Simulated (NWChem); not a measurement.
# Run report: ZnHF, polarizability calculation

The run: polarizability calculation of ZnHF, SMILES [F][ZnH]. Method and program: mPW1K/6-31G, RKS (NWChem 7.3.0).

The geometry comes from this level: GFN2-xTB.

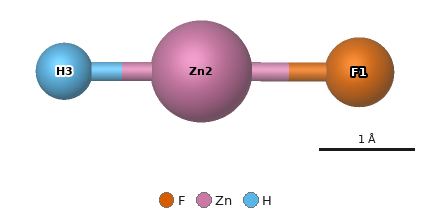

**Figure 1.** The input geometry (ball-and-stick view, seen on its broad side; atoms are numbered from 1 in the order of the input). Sticks mark near contacts.

## Input
```
echo
START test
TITLE "FHZn mPW1K"
memory stack 880 mb heap 220 mb global 1100 mb

GEOMETRY noautosym nocenter noautoz
   F    -1.269770    0.743230   -0.610620
   Zn    0.059230   -0.032330    0.028750
   H     1.210540   -0.710900    0.581870
END

BASIS spherical
   F library 6-31G
   Zn library 6-31G
   H library 6-31G
END

DFT
   xc mpw1k
   grid medium
   iterations 200
   mulliken
   print low
END

PROPERTY
   response 1 0
END

TASK dft property
```

Hardware: 1 thread of AMD EPYC (Zen 3), 24 GiB of memory available, shared host.

Launched with:
```bash
nwchem test.nw > test.out
```

## Output
```
============================== echo of input deck ==============================
echo
START test
TITLE "FHZn mPW1K"
memory stack 880 mb heap 220 mb global 1100 mb

GEOMETRY noautosym nocenter noautoz
   F    -1.269770    0.743230   -0.610620
   Zn    0.059230   -0.032330    0.028750
   H     1.210540   -0.710900    0.581870
END

BASIS spherical
   F library 6-31G
   Zn library 6-31G
   H library 6-31G
END

DFT
   xc mpw1k
   grid medium
   iterations 200
   mulliken
   print low
END

PROPERTY
   response 1 0
END

TASK dft property
================================================================================

             Northwest Computational Chemistry Package (NWChem) 7.3.0
             --------------------------------------------------------

           Job information
           ---------------

    nwchem branch   = 7.3.0
    use scalapack   = T
    input           = test.nw
    prefix          = test.
    data base       = ./test.db
    status          = startup
    nproc           =        1

           Memory information
           ------------------

    heap     =     28835840 doubles =      220.0 Mbytes
    stack    =    115343357 doubles =      880.0 Mbytes
    global   =    144179200 doubles =     1100.0 Mbytes (distinct from heap & stack)
    total    =    288358397 doubles =     2200.0 Mbytes
    verify   = yes
    hardfail = no

           Directory information
           ---------------------

  0 permanent = .
  0 scratch   = .

                                NWChem Input Module
                                -------------------

                                    FHZn mPW1K
                                    ----------

 Scaling coordinates for geometry "geometry" by  1.889725989
 (inverse scale =  0.529177249)

                             Geometry "geometry" -> ""
                             -------------------------

 Output coordinates in angstroms (scale by  1.889725989 to convert to a.u.)

  No.       Tag          Charge          X              Y              Z
 ---- ---------------- ---------- -------------- -------------- --------------
    1 F                    9.0000    -1.26977000     0.74323000    -0.61062000
    2 Zn                  30.0000     0.05923000    -0.03233000     0.02875000
    3 H                    1.0000     1.21054000    -0.71090000     0.58187000

      Atomic Mass
      -----------

      F                 18.998400
      Zn                63.929100
      H                  1.007825

 Effective nuclear repulsion energy (a.u.)      98.2522511519

            Nuclear Dipole moment (a.u.)
            ----------------------------
        X                 Y               Z
 ---------------- ---------------- ----------------
   -15.9502133093     9.4642579768    -7.6556768222

            XYZ format geometry
            -------------------
     3
 geometry
 F                    -1.26977000     0.74323000    -0.61062000
 Zn                    0.05923000    -0.03233000     0.02875000
 H                     1.21054000    -0.71090000     0.58187000

 ==============================================================================
                                internuclear distances
 ------------------------------------------------------------------------------
       center one      |      center two      | atomic units |  angstroms
 ------------------------------------------------------------------------------
    2 Zn               |   1 F                |     3.14883  |     1.66629
    3 H                |   2 Zn               |     2.73320  |     1.44634
 ------------------------------------------------------------------------------
                         number of included internuclear distances:          2
 ==============================================================================

 ==============================================================================
                                 internuclear angles
 ------------------------------------------------------------------------------
        center 1       |       center 2       |       center 3       |  degrees
 ------------------------------------------------------------------------------
    1 F                |   2 Zn               |   3 H                |   179.76
 ------------------------------------------------------------------------------
                            number of included internuclear angles:          1
 ==============================================================================

                      Basis "ao basis" -> "" (spherical)
                      -----
  [basis functions not shown]

 Summary of "ao basis" -> "" (spherical)
 ------------------------------------------------------------------------------
       Tag                 Description            Shells   Functions and Types
 ---------------- ------------------------------  ------  ---------------------
 F                           6-31G                   5        9   3s2p
 Zn                          6-31G                  11       27   5s4p2d
 H                           6-31G                   2        2   2s

                              NWChem Property Module
                              ----------------------

                                    FHZn mPW1K

                                 NWChem DFT Module
                                 -----------------

                                    FHZn mPW1K

  Caching 1-el integrals
   Time after variat. SCF:      0.5

     ---------------------------------------------
      Total Density - Mulliken Population Analysis
     ---------------------------------------------

    Atom       Charge   Shell Charges
 -----------   ------   -------------------------------------------------------
    1 F    9     9.82   2.00  0.96  3.57  1.01  2.27
    2 Zn  30    29.15   2.00  2.00  6.00  2.00  6.00  0.61  0.21  0.36  0.02  6.81  3.13
    3 H    1     1.03   0.43  0.60
   Time prior to 1st pass:      0.5

           Memory utilization after 1st SCF pass:
           Heap Space remaining (MW):        0.00                  22
          Stack Space remaining (MW):      115.34           115343004

   convergence    iter        energy       DeltaE   RMS-Dens  Diis-err    time
 ---------------- ----- ----------------- --------- --------- ---------  ------
 d= 0,ls=0.0,diis     1  -1879.4887867275 -1.98D+03  2.83D-02  5.70D-01     0.9
 d= 0,ls=0.0,diis     2  -1879.4420223234  4.68D-02  1.35D-02  1.40D+00     1.3
 d= 0,ls=0.0,diis     3  -1879.5641292734 -1.22D-01  1.72D-03  1.45D-03     1.7
 d= 0,ls=0.0,diis     4  -1879.5644473793 -3.18D-04  2.97D-04  2.04D-04     2.1
 d= 0,ls=0.0,diis     5  -1879.5644683079 -2.09D-05  9.46D-05  1.22D-04     2.4
  Resetting Diis
 d= 0,ls=0.0,diis     6  -1879.5644743823 -6.07D-06  4.49D-05  1.31D-06     2.8
 d= 0,ls=0.0,diis     7  -1879.5644746445 -2.62D-07  4.12D-06  1.03D-08     3.2

         Total DFT energy =    -1879.564474644538
      One electron energy =    -2819.129631873039
           Coulomb energy =      923.536206144551
    Exchange-Corr. energy =      -82.223300067971
 Nuclear repulsion energy =       98.252251151921

 Numeric. integr. density =       39.999988381254

     Total iterative time =      2.6s

     ---------------------------------------------
      Total Density - Mulliken Population Analysis
     ---------------------------------------------

    Atom       Charge   Shell Charges
 -----------   ------   -------------------------------------------------------
    1 F    9     9.56   2.00  0.92  3.29  1.06  2.29
    2 Zn  30    29.34   2.00  2.00  6.00  2.00  6.00  0.78  0.49  0.14  0.05  6.80  3.09
    3 H    1     1.09   0.49  0.60

     -------------------------------------------
      Total Density - Lowdin Population Analysis
     -------------------------------------------

    Atom       Charge   Shell Charges
 -----------   ------   -------------------------------------------------------
    1 F    9     9.42   1.99  0.93  3.20  0.90  2.40
    2 Zn  30    29.51   2.00  2.00  5.99  1.98  5.97  0.62  0.57  0.31  0.17  6.66  3.25
    3 H    1     1.07   0.48  0.59
 *** CALLING NEW AORESP DRIVER FOR CLOSED AND OPEN SHELLS ***
 Entering AOResponse driver routine

          ****************
          *** RESPONSE ***
          ****************

          -----------------------------------------------
          Solving response equations for perturbing field
          -----------------------------------------------

 number of frequencies:     1
 frequency in a.u.:  0.0000000E+00
 Perturbing field: electric
 Using El. Dipole Length Gauge

 Setting up CPKS with frequency omega =      0.00000000 a.u.

 STATIC response

                                NWChem CPHF Module
                                ------------------

  scftype          =     RHF
  nclosed          =       20
  nopen            =        0
  variables        =      360
  # of vectors     =        3
  tolerance        = 0.10D-03
  level shift      = 0.00D+00
  max iterations   =       50
  max subspace     =       30

 SCF residual:    1.4035505264181421E-004

Iterative solution of linear equations
  No. of variables      360
  No. of equations        3
  Maximum subspace       30
        Iterations       50
       Convergence  1.0D-04
        Start time      3.6

   iter   nsub   residual    time
   ----  ------  --------  ---------
     1      3    2.09D+00       4.9
     2      6    1.73D+00       6.2
     3      9    2.52D-01       7.4
     4     12    6.71D-02       8.7
     5     15    2.35D-02       9.9
     6     18    5.57D-04      11.2
     7     21    5.44D-05      12.4

 Electric Dipole Response Matrix (nonzero elements):

              1        2        3
    1   18.9851  -2.3699   1.9385
    2   -2.3699  16.3445  -1.1390
    3    1.9385  -1.1390  15.8836

 ------------------------------------------
 average:        17.07105 + I       0.00000

 DFT Linear Response polarizability / au
 Frequency  =       0.0000000 / au
 Wavelength = -999999.0000000 / nm
              X              Y              Z
 -----------------------------------------------
 X      18.9850521     -2.3698758      1.9384811
 Y      -2.3698815     16.3445361     -1.1390225
 Z       1.9384804     -1.1390193     15.8835542
 -----------------------------------------------
 Eigenvalues =      21.3092985     14.9519866     14.9518574
 Isotropic   =      17.0710475
 Anisotropic =       6.3573765
 -----------------------------------------------

 Magnetic Dipole Response Matrix (nonzero elements):
 Optical rotation tensor Beta

 *** static G'=0. Use GPRIME input with finite omega
 *** or better ORBETA without GPRIME for small or zero freq.

 zero matrix

 ------------------------------------------
 average:         0.00000 + I       0.00000

 Exiting AOResponse driver routine

 Task  times  cpu:       12.4s     wall:       12.4s
 Total times  cpu:       12.5s     wall:       12.5s
```

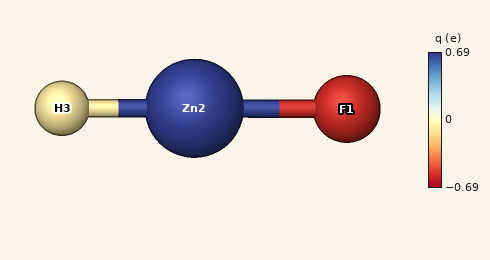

**Figure 2.** Mulliken charges, as the colour of each atom (ball-and-stick view, seen on its broad side; atoms are numbered from 1 in the order of the input). By element: F −0.56, Zn +0.66 and H −0.09 e.

## Key numbers

- outcome: converged
- total energy: −1879.564475 hartree
- wall time: 13 s
- peak memory: 0.11 GiB
